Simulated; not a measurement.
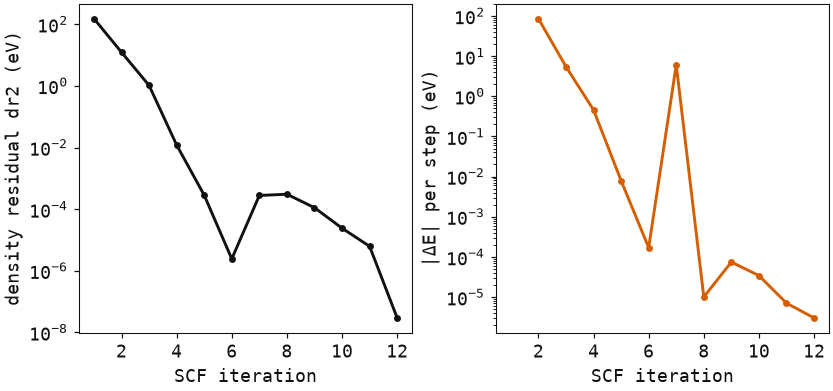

The plot shows the SCF iterations of a calculation: density residual dr2, step-to-step change of the Harris–Foulkes energy. The starting density is a sum of atomic densities corrected by a trained network.

BaS (4 atoms in the cell), run with an electronic-structure code.

```
crystal:
  lattice:
    - [4.41238258622, 0.0, 0.0]
    - [-2.20619129311, 3.821235410883, 0.0]
    - [0.0, 0.0, 7.7539147376]
  atoms:
    - { symbol: Ba, position: [0.3333333333333, 0.6666666666667, 0.25] }
    - { symbol: Ba, position: [0.6666666666667, 0.3333333333333, 0.75] }
    - { symbol: S, position: [0.0, 0.0, 0.0] }
    - { symbol: S, position: [0.0, 0.0, 0.5] }
basis:
  ecutwfc: "20 eV"
  ecutrho_ratio: 4
kpoints:
  mp_grid: { grid: [8, 8, 6] }
hamiltonian:
  xc: pbe
scf:
  occupations: { method: gaussian, width: 0.05 }
  max_iter: 75
output:
  forces: true
  stress: true
```

Run as:
```bash
dft run input.yaml --threads 2 --pin off --max-ram 2662MiB --backend cpu --events-out ev --progress --plain --runs-dir out
```

Was self-consistency reached?

Converged, in 12 iterations. The residual comes down, with one marked jump up, by a factor of about 100, at step 7.

Read the residual at the first and at the last step drawn.

It starts near 200 and ends near 3 × 10⁻⁸ eV.

Is anything amiss with this input?

The input holds a fault (a cutoff far too low). The SCF closed all the same, which doesn't make the results meaningful for the real system.

Timing: the run behind this (4 atoms in its input) took 0.41 s on 2 threads of Arm Neoverse V2, with a peak memory of 0.23 GiB. The host was shared, so the time is rough. The program was a development build.
